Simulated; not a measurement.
# Which axis? Three views of BeS

BeS, hexagonal, space group P6₃/mmc (No. 194), a = 3.271 Å and c = 5.207 Å. Cell and atoms were relaxed with PBEsol.

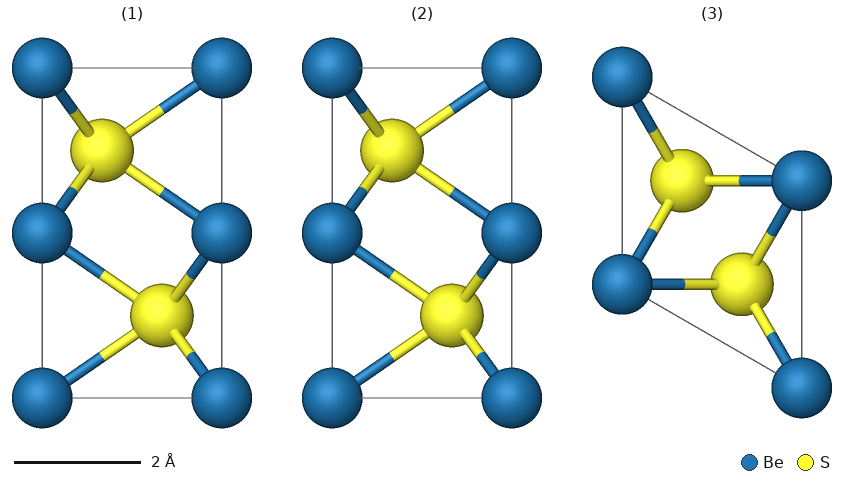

## Exercises

1. Which panel looks down c?

## Answers

1. Panel (3). Down c the outline of a hexagonal cell is a rhombus with angles of 60° and 120°, 3.27 Å on a side. The other two show rectangles of 2.83 by 5.21 Å, since a and b make an angle of 120° and so one of them is seen foreshortened.

Atoms that lie behind one another merge in such a view: the 14 balls drawn show at 8 places down a, 8 places down b and 6 places down c.

This arrangement was built for the calculation; it isn't taken from a measured crystal.

Run time: 2.8 s on 4 threads of Arm Neoverse V2, shared host (cell relaxation, PBEsol, BeS, 4 atoms, k-mesh 12×12×8, cutoff 420 eV).
